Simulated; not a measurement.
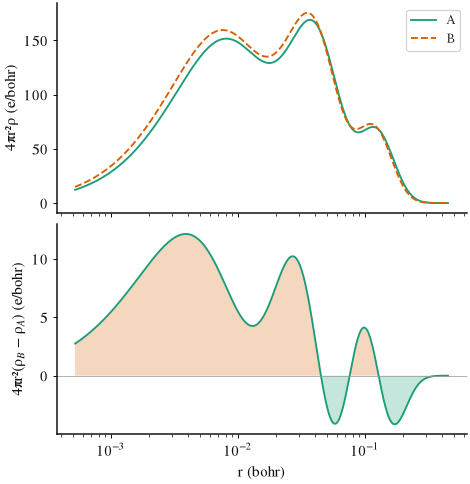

Two nuclei with the same 17 electrons, [Ne] 3s2 3p5 (3p1/2: 2, 3p3/2: 3), were computed: Cm⁷⁹⁺; Es⁸²⁺. The calculation used the in-house radial solver at this level: Dirac Kohn-Sham, PBEsol, spin-unpolarised, spherical densities, finite nucleus.

The plot shows both radial densities and the radial density of run B less that of run A; on the logarithmic r axis, areas aren't charges.

Question: Which run is A and which is B? Where does the charge move?

Answer: A is Cm⁷⁹⁺; B is Es⁸²⁺. B holds 0.45 electrons more than A where the difference is positive (most at r = 0.0039 bohr) and 0.45 electrons fewer where it is negative (most at r = 0.17 bohr), with no net change. The larger nuclear charge draws every shell in.

Two timed runs behind this took 0.07 s of wall time each, on one thread (processor not recorded).
